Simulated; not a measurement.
# OH on Fe(110): change of the work function, part 4 of 7

How does OH on the top site change the work function of Fe(110) as the layer fills?

Plane-wave DFT, LDA, built-in PAW.

So far, work function, upper face (eV): step 2 (the clean slab) 5.03; step 3 (18 atoms, coverage 0.25 ML, cell 2x2) 3.50.

## 4. The covered slab, k-mesh 7×7×1, coverage 0.5 ML (continued)

The density of states has structure finer than the step of the table below, so its rows give means over 0.5 eV, whole bins alone (the curve runs from -8 to 1.98 eV). Peaks (eV: height): total -2.71: 34.3, -1.65: 35.2, -1.38: 39.5, -1.23: 55.6, -1.02: 53.8, 1.23: 35.3, 1.62: 48.0; up -3.43: 26.4, -3.16: 26.9, -2.77: 22.8, -1.14: 36.8, -1.02: 37.2, -0.87: 37.6, -0.81: 34.6; down -1.38: 23.1, -1.23: 22.4, -0.99: 24.4, 1.23: 30.6, 1.35: 30.1, 1.62: 45.1, 1.83: 25.2.

The density of states by energy, zero at the Fermi level; means over each step; values in states/eV a cell:

```
energy (eV)  total     up   down
       -7.5  0.946  0.519  0.427
       -7.0   1.12  0.617  0.500
       -6.5   1.59  0.990  0.598
       -6.0   2.33   1.41  0.913
       -5.5   4.20   2.88   1.32
       -5.0   9.87   8.20   1.67
       -4.5   14.5   11.0   3.44
       -4.0   17.8   12.2   5.65
       -3.5   21.0   14.7   6.24
       -3.0   28.0   19.4   8.51
       -2.5   24.5   15.7   8.89
       -2.0   20.6   12.1   8.52
       -1.5   33.9   17.7   16.2
       -1.0   47.5   31.9   15.6
       -0.5   27.9   15.6   12.2
        0.0   19.0   9.65   9.36
        0.5   14.5   3.36   11.1
        1.0   22.4   2.61   19.8
        1.5   32.2   3.05   29.1
```

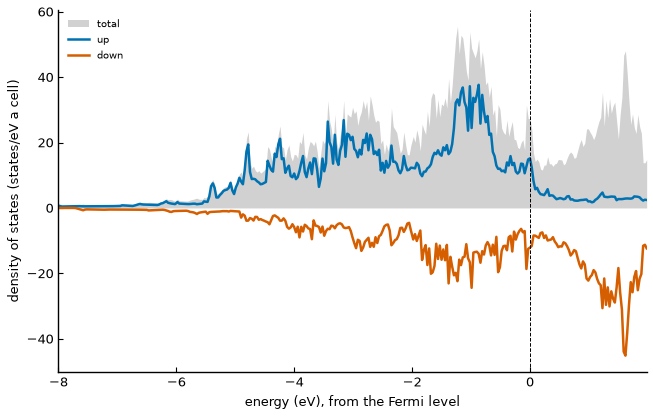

Density of states, plotted against energy. Down spins are drawn negative.

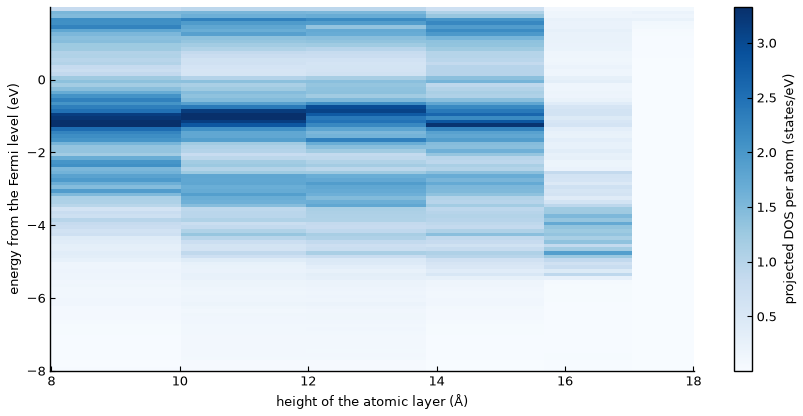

Projected DOS per atom over height of the atomic layer and energy from the Fermi level. Layers: Fe4 Fe4 Fe4 Fe4 O2 H2 from below.

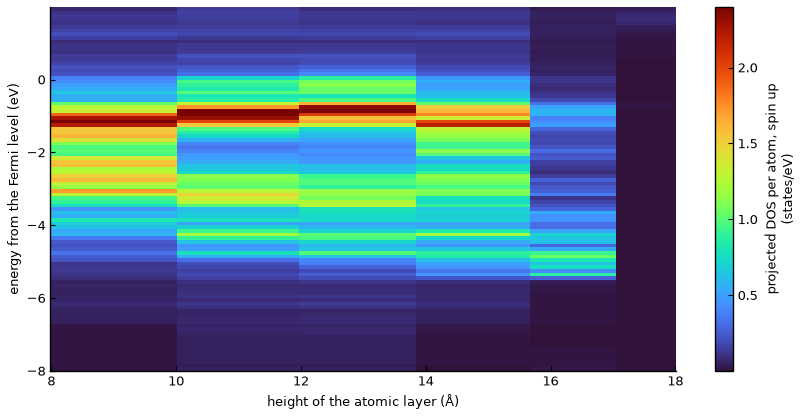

Projected DOS per atom, spin up over height of the atomic layer and energy from the Fermi level. Layers: Fe4 Fe4 Fe4 Fe4 O2 H2 from below.

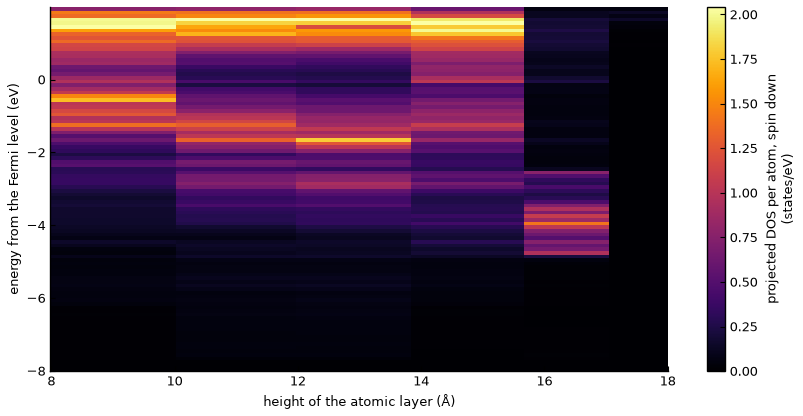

Projected DOS per atom, spin down over height of the atomic layer and energy from the Fermi level. Layers: Fe4 Fe4 Fe4 Fe4 O2 H2 from below.

Site moment by atom:

```csv
atom,site moment (μB)
Fe1,2.55
Fe2,2.24
Fe3,2.04
Fe4,2.08
Fe5,2.57
Fe6,2.17
Fe7,2.05
Fe8,2.60
Fe9,2.57
Fe10,2.17
Fe11,2.05
Fe12,2.60
Fe13,2.55
Fe14,2.24
Fe15,2.04
Fe16,2.08
O17,0.08
O18,0.08
H19,0.00
H20,0.00
```

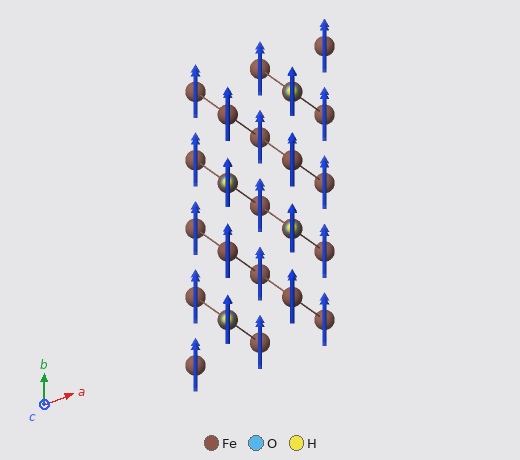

Site moment as arrows, the longest 2.60 μB. Up and down stand for the sign. Arrows give size and sign along the axis of quantisation, drawn up and down the page. Bonds to atoms that aren't drawn are left out. 1×2×1 cells are drawn. Some periodic images of atoms are drawn too.

The relaxation took 6 steps and lowered the energy by 0.95 eV; the largest force on the free atoms ends at 0.017 eV/Å.

The covered face has 2.76 eV, -2.27 eV against the clean one; the bare back face has moved by -0.02 eV, a measure of how thin the slab is.

## 5. The covered slab, k-mesh 13×13×1, coverage 1 ML

System of this step: OH/Fe(110). The cell holds 6 atoms: 4 Fe, 1 O and 1 H. Its edges and angles: a = 2.485 Å, b = 2.485 Å, c = 26.695 Å, α = 90.0°, β = 90.0°, γ = 70.5°. Vacuum lies along c.

Another coverage, to see how the dipoles act on each other as their distance changes.

File input.yaml:

```yaml
crystal:
  lattice:
    - [2.029396462, -1.435, 0.0]
    - [2.029396462, 1.435, 0.0]
    - [0.0, 0.0, 26.69471244]
  atoms:
    - { symbol: Fe, position: [0.0, 0.0, 0.3371454186], spin: 2.56 }
    - { symbol: Fe, position: [0.5, 0.5, 0.4131678319], spin: 2.18 }
    - { symbol: Fe, position: [0.0, 0.0, 0.4835048668], spin: 2.03 }
    - { symbol: Fe, position: [0.5, 0.5, 0.5519711993], spin: 2.34 }
    - { symbol: O, position: [0.5, 0.5, 0.6261431914] }
    - { symbol: H, position: [0.5, 0.5, 0.6628545814] }
magnetization:
  spin_polarized: true
kpoints:
  mp_grid: { grid: [13, 13, 1] }
hamiltonian:
  xc: lda
scf:
  occupations: { method: fermi_dirac, width: 0.1 }
  convergence: { dr2_threshold: 1.0e-08 }
efield:
  axis: 3
  dipole_correction: true
  ramp_position: 0.97
  ramp_width: 0.06
relax:
  f_tol: 0.02
  max_steps: 60
  constraints: [{ sites: [0, 1] }]
output:
  bader: true
  write_potential: true
  write_density: true
  volumetric_format: npy
```

Started as:

```bash
$ dft run input.yaml --threads 4 --pin off --max-ram 12288MiB --backend cpu --events-out ev --progress --plain --runs-dir out
```

Numbers of over 12 decimals in the logs are rounded to 6 here.

What it wrote:

```text
[...]
Crystal: 6 atoms, lattice volume = 155.480 Å³
Basis set: ecut = 420 eV, 3019 PW (Γ)
Bands: 49, of which v1, the nominal top of the filled ones, is band 36 counted from 1 (35 counted from 0)
Symmetry: 4 space group operations
k-points: 49 of 169
[...]
--- Bader charges: 6 sites ---
  site symbol  charge [e]  shift [e]    m [muB]
     0     Fe     -0.0149     0.0001     2.6395
     1     Fe      0.0179     0.0000     2.2057
     2     Fe     -0.0082     0.0000     1.9486
     3     Fe      0.4346     0.0037     2.0754
     4      O     -0.9880     0.0013     0.1799
     5      H      0.5586     0.0025     0.0072
  estimated error of the sums over rays = 3.7e-4 e
[key lines of the parts left out:]
SCF converged after 13 iterations
Magnetization: 9.0561 μB (40.0281 up, 30.9719 down)
Free energy (F): -18247.350580 eV
Fermi energy:    3.464853 eV
Dipole field:    D = 0.106275 V/Å  (p = 0.091315 e·Å, saw-weighted, corrected)
Work function:   Φ+ = 2.2129 eV   Φ− = 5.0498 eV
```

The job ended after 3.7 min (4 threads of Arm Neoverse V1, shared host; peak memory 0.84 GiB).

Relaxation path:

```
step  energy less that of the first step (eV)  largest force component (eV/Å)
   1                                   0.0000                          2.6393
   2                                  -0.2908                          2.4680
   3                                  -0.4275                          2.7498
   4                                  -0.4959                          1.8222
   5                                  -0.5417                          0.1322
   6                                  -0.5422                          0.0086
```

Forces are held to the 4 operations that the run works with; a distortion that breaks them can't arise in this run.

The atoms that moved most (Å):

```
atom     dx     dy      dz  length
  H6  0.000  0.000  -0.271   0.271
  O5  0.000  0.000  -0.256   0.256
 Fe4  0.000  0.000   0.025   0.025
 Fe3  0.000  0.000  -0.007   0.007
```

Final coordinates:

```xyz
6
Lattice="2.0294 -1.4350 0.0000 2.0294 1.4350 0.0000 0.0000 0.0000 26.6947" Properties=species:S:1:pos:R:3
Fe    0.0000    0.0000    9.0000
Fe    2.0294    0.0000   11.0294
Fe    0.0000    0.0000   12.8996
Fe    2.0294    0.0000   14.7596
O     2.0294    0.0000   16.4585
H     2.0294    0.0000   17.4236
```

Running mean over 2.029 Å of the planar mean; the ramp of the sawtooth is left out. Table of electron's electrostatic potential energy less the Fermi level by z:

| z (Å) | electron's electrostatic potential energy less the Fermi level (eV) |
| --- | --- |
| 4 | 5.05 |
| 6 | 4.98 |
| 8 | -2.91 |
| 10 | -9.32 |
| 12 | -11.0 |
| 14 | -11.2 |
| 16 | -4.69 |
| 18 | 0.747 |
| 20 | 2.18 |
| 22 | 2.21 |

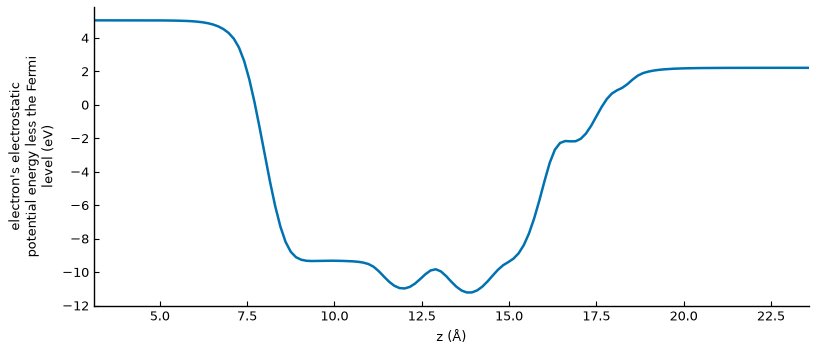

Electron's electrostatic potential energy less the Fermi level against z.

The relaxation took 6 steps and lowered the energy by 0.54 eV; the largest force on the free atoms ends at 0.0086 eV/Å.

The covered face has 2.21 eV, -2.82 eV against the clean one; the bare back face has moved by -0.04 eV, a measure of how thin the slab is.

## 6. Work function against coverage

This step: plane-wave DFT, LDA, built-in PAW; work function against coverage.

The runs are now put side by side.

Numbers from this step:

```yaml
work_function_of_the_clean_face: 5.032 eV
largest_change_of_the_work_function: -2.819 eV
```

Work function of the covered face against coverage:

```
coverage (adsorbates/nm²)  work function of the covered face (eV)
                     0.00                                    5.03
                     4.29                                    3.50
                     8.58                                    2.76
                    17.17                                    2.21
```

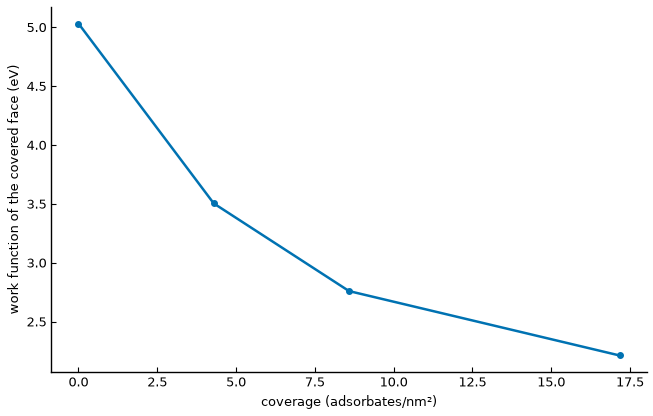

Work function of the covered face against coverage.

The dipole per adsorbate comes from the change of the cell's dipole. Coverage, by row:

| coverage (1/nm²) | coverage (ML) | work function (eV) | change (eV) | dipole per adsorbate, positive end outwards (debye) | mean height of the added atoms over the highest substrate atom (Å) |
| --- | --- | --- | --- | --- | --- |
| 4.292 | 0.25 | 3.504 | -1.528 | 0.934 | 2.221 |
| 8.585 | 0.5 | 2.76 | -2.272 | 0.696 | 2.218 |
| 17.17 | 1 | 2.213 | -2.819 | 0.43 | 2.181 |

## 7. The slab at 0.25 ML, atoms frozen

This step: plane-wave DFT, LDA, built-in PAW.

System of this step: OH/Fe(110). The cell holds 18 atoms: 16 Fe, 1 O and 1 H. Cell: a = 4.971 Å, b = 4.971 Å, c = 26.695 Å, α = 90.0°, β = 90.0°, γ = 70.5°. Vacuum lies along c.

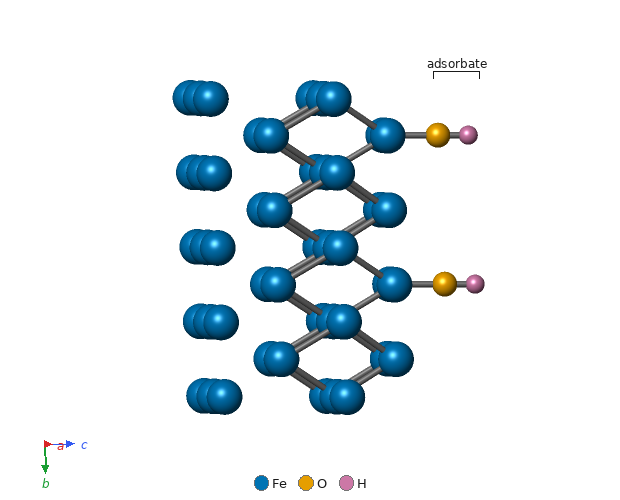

The cell of this step (iron blue, oxygen orange, hydrogen pink). Bonds to atoms that aren't drawn are left out. 1×2×1 cells are drawn. Some periodic images of atoms are drawn too.

To see where the charge goes, the covered slab, the bare substrate and the adsorbate layer are each run at the same frozen positions and on the same grid.

File input.yaml:

```yaml
crystal:
  lattice:
    - [4.058792924, -2.87, 0.0]
    - [4.058792924, 2.87, 0.0]
    - [0.0, 0.0, 26.69471244]
  atoms:
    - { symbol: Fe, position: [0.0, 0.0, 0.3371454186], spin: 2.5 }
    - { symbol: Fe, position: [0.25, 0.25, 0.4131678319], spin: 2.5 }
    - { symbol: Fe, position: [0.0021254224, 0.0021254224, 0.4834435539], spin: 2.5 }
    - { symbol: Fe, position: [0.25, 0.25, 0.5587317859], spin: 2.5 }
    - { symbol: Fe, position: [0.0, 0.5, 0.3371454186], spin: 2.5 }
    - { symbol: Fe, position: [0.25, 0.75, 0.4131678319], spin: 2.5 }
    - { symbol: Fe, position: [0.0030703142, 0.4969296858, 0.4835438485], spin: 2.5 }
    - { symbol: Fe, position: [0.25, 0.75, 0.5517463802], spin: 2.5 }
    - { symbol: Fe, position: [0.5, 0.0, 0.3371454186], spin: 2.5 }
    - { symbol: Fe, position: [0.75, 0.25, 0.4131678319], spin: 2.5 }
    - { symbol: Fe, position: [0.4969296858, 0.0030703142, 0.4835438485], spin: 2.5 }
    - { symbol: Fe, position: [0.75, 0.25, 0.5517463802], spin: 2.5 }
    - { symbol: Fe, position: [0.5, 0.5, 0.3371454186], spin: 2.5 }
    - { symbol: Fe, position: [0.75, 0.75, 0.4131678319], spin: 2.5 }
    - { symbol: Fe, position: [0.4978745776, 0.4978745776, 0.4834435539], spin: 2.5 }
    - { symbol: Fe, position: [0.75, 0.75, 0.5496086433], spin: 2.5 }
    - { symbol: O, position: [0.25, 0.25, 0.6238532444] }
    - { symbol: H, position: [0.25, 0.25, 0.6599802705] }
magnetization:
  spin_polarized: true
kpoints:
  mp_grid: { grid: [7, 7, 1] }
hamiltonian:
  xc: lda
scf:
  occupations: { method: fermi_dirac, width: 0.1 }
  convergence: { dr2_threshold: 1.0e-08 }
efield:
  axis: 3
  dipole_correction: true
  ramp_position: 0.97
  ramp_width: 0.06
output:
  write_potential: true
  write_density: true
  volumetric_format: npy
```

What it wrote:

```text
[...]
Crystal: 18 atoms, lattice volume = 621.919 Å³
Basis set: ecut = 420 eV, 12193 PW (Γ)
Bands: 182, of which v1, the nominal top of the filled ones, is band 132 counted from 1 (131 counted from 0)
Symmetry: 4 space group operations
k-points: 16 of 49
[...]
Starting moments: Σ|m| = 40 μB on 16 of 18 sites
[...]
SCF iter   1: F=—  HF=-71281.157628 eV  |F-HF|=—  |Δ(HF+E_count)|=         —  Δρ=4.21e-2 (↑4.08e-2 ↓4.21e-2)  dr2=4.31e1  dr2_m=3.13e0  M=35.992 μB ∫|m|=36.181 μB  β_m=1.00  ethr=3.10e-3  p=-0.000 e·Å  D=-3.20e-7 V/Å  ΔV_dip=0.00 eV  dr2_dipole=3.48e-1  V_vac-E_F(+/−)=7.85/7.85 eV  ⟨swp⟩=9.7  Hψ=30882  notcnv=0  defer=327
[...]
SCF iter  24: F=-71280.095133 eV  HF=-71280.095133 eV  |F-HF|=1.89e-10  |Δ(HF+E_count)|=  3.64e-10  Δρ=3.34e-8 (↑2.05e-8 ↓3.34e-8)  dr2=7.67e-11  dr2_m=7.89e-13  M=37.822 μB ∫|m|=38.577 μB  ethr=1.00e-12  p=0.201 e·Å  D=5.86e-2 V/Å  ΔV_dip=-1.56 eV  dr2_dipole=1.54e-11  V_vac-E_F(+/−)=3.50/5.07 eV  ⟨swp⟩=1.6  Hψ=12671  notcnv=0
SCF 1 converged in 24 iterations: F = -71280.095133 eV  dr2 = 7.67e-11
[...]
SCF converged after 24 iterations
an eigenvalue changed by more than its tolerance at an iteration that met the thresholds in force, so the SCF went on 5 times, its first undamped step at iteration 18: the last check found none over its tolerance
Magnetization: 37.8225 μB (150.4112 up, 112.5888 down)
Absolute magnetization: 38.5772 μB (∫|ρ↑−ρ↓|, with the PAW one-centre terms)
[...]
Per-site moments (μB) at R_I (Å): [(2.558440, 1.025266), (2.166502, 0.970765), (2.052242, 0.957145), (2.091828, 0.717089), (2.566850, 1.025266), (2.193337, 0.974309), (2.038905, 0.942482), (2.471686, 0.957145), (2.566850, 1.025266), (2.193337, 0.974309), (2.038905, 0.942482), (2.471686, 0.957145), (2.558440, 1.025266), (2.228963, 0.979590), (2.052242, 0.957145), (2.339253, 0.942482), (0.081175, 0.397815), (0.00260756, 0.397815)]
Free energy (F): -71280.095133 eV
[...]
Internal energy: -71279.462746 eV  (E = F + TS)
E sigma→0 (E₀):  -71279.778940 eV
Entropy (-TS):   -0.632388 eV (-35.133 meV/atom)
Fermi energy:    2.550680 eV
Dipole field:    D = 0.058592 V/Å  (p = 0.201378 e·Å, saw-weighted, corrected)
Work function:   Φ+ = 3.5041 eV   Φ− = 5.0682 eV
[...]
--- Band table (eV; the first three rows and the last of 32) ---
  k-point 0 ↑: bands = [... 128 lower, 1.5156, 1.5493, 1.5652, 1.5673, 1.5947, 1.6423, 1.6639, 1.7896, ... 46 higher]
  k-point 1 ↑: bands = [... 128 lower, 1.5348, 1.5392, 1.5575, 1.6114, 1.6382, 1.6517, 1.6659, 1.7020, ... 46 higher]
  k-point 2 ↑: bands = [... 128 lower, 1.4725, 1.5067, 1.5321, 1.5537, 1.6117, 1.6351, 1.6780, 1.6887, ... 46 higher]
  k-point 15 ↓: bands = [... 128 lower, 3.4893, 3.5373, 3.5682, 3.6465, 3.6596, 3.7882, 3.8002, 3.8284, ... 46 higher]
```

The job ended after 8.7 min (4 threads; peak memory 4.7 GiB; 34 min of CPU time).

In the SCF lines HF is the Harris–Foulkes energy and dr2 the Hartree energy of the density residual, in eV; the loop may stop once dr2 is under the threshold and the program's other checks hold. Hψ counts applications of the Hamiltonian.

Numbers from this step:

| Property | Result |
| --- | --- |
| energy at zero smearing | -71279.7789 eV |
| total moment | 37.82 μB |
| work function, upper face | 3.504 eV |
| work function, lower face | 5.068 eV |
| dipole along the normal | 0.2014 e·Å |
| step between the vacuum levels | -1.564 eV |

The work function of the upper face is 3.50 eV.

(Continued in part 5 of 7.)

[Logs are printed without paths, hosts, clocks, repeated set-up lines and the standing remarks that a program may print on its own settings, such as how far it seeks lower states.]

[Hosts, paths, dates, database ids (printed as entryN), source tags and the programs' standing remarks are cut or masked in the printed files.]

[Maps of the electrostatic potential energy from the program leave out the sawtooth potential of an applied field or a dipole correction, so their vacuum need not be flat; planar profiles and work functions include it.]
